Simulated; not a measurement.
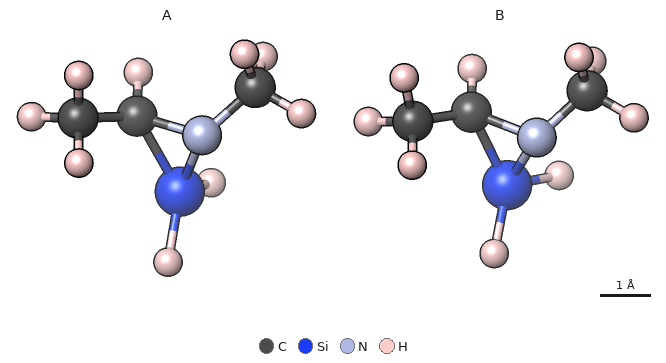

Two geometries of C3H9NSi, drawn at one scale. One is the start of a relaxation, the other its converged end. The picture is a ball-and-stick view, seen at a tilt.

Theory: RKS PBE0-D4/6-31G. (no spin polarisation; force threshold 0.015 eV/Å; at most 40 steps)

### Which one is relaxed?

Structure A is the relaxed one. The run was meant to prepare an end point of a later path (torsion) calculation, from a guessed geometry; whether the relaxed structure still is that end point isn't judged here. The energy falls by 19.6 kcal/mol in 6 accepted moves (8 points after the start). Largest force component: 3.8 eV/Å at the start, 0.012 eV/Å at the end. The line search rejected the trial steps at points 4, 7 of the run, counted from 0. An H atom moves most after the best rigid fit: 0.45 Å. By element the largest moves are H 0.45 Å, Si 0.17 Å, C 0.15 Å, N 0.06 Å. Near-neighbour distances that change, for instance: C–C 1.421 → 1.506 Å, N–Si 1.736 → 1.805 Å, C–Si 1.846 → 1.911 Å, C–N 1.387 → 1.450 Å. Among the angles between lasting bonds that change: N–Si–H 102.8° → 118.7°, N–Si–H 107.8° → 116.6°, C–C–Si 118.0° → 125.5°.

The PBE0-D4/6-31G relaxation behind this (14 atoms in its input) took 43 s of wall time on one thread of Arm Neoverse V1, with a peak memory of 0.16 GiB. The command was `dft run input.yaml --threads 1 --pin off --max-ram 2048MiB --backend cpu --events-out ev --progress --plain --runs-dir out`. The host was shared with other jobs. The program was a development build.
